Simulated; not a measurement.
# The potential across three layers of puckered GeS

Three layers of puckered GeS between vacuum on both sides (LDA, 10 × 12 k-points in the plane). The curve is the electrostatic potential energy of an electron, averaged over planes parallel to the surface; zero is the valence edge.

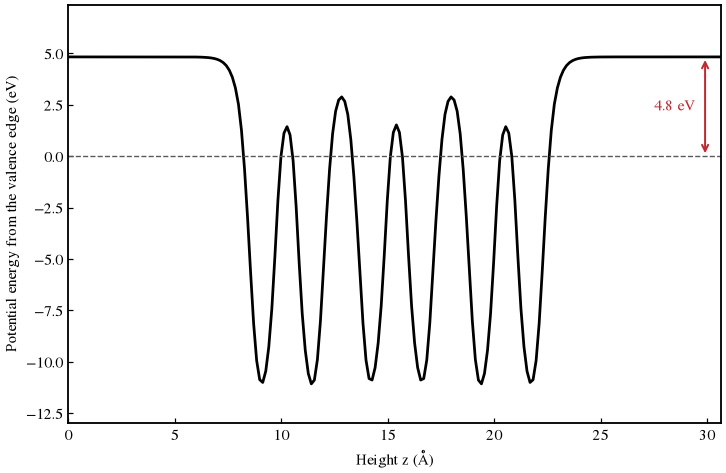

Away from the layers the potential is flat, and its height above the valence edge is the ionisation energy: 4.8 eV on both faces. Near the atoms the curve depends on how their cores are smoothed; only its flat parts count here. LDA puts the valence edge too high as a rule, so measured ionisation energies tend to be larger. Whether such a sheet can be made isn't tested here.

Unless a measurement is named, the values are calculated.

Measured cost: 65 s on 4 threads of Intel Xeon Platinum 8559C (Emerald Rapids), shared host (SCF, bands and DOS, LDA, GeS, 12 atoms, k-mesh 10×12×1, cutoff 420 eV).
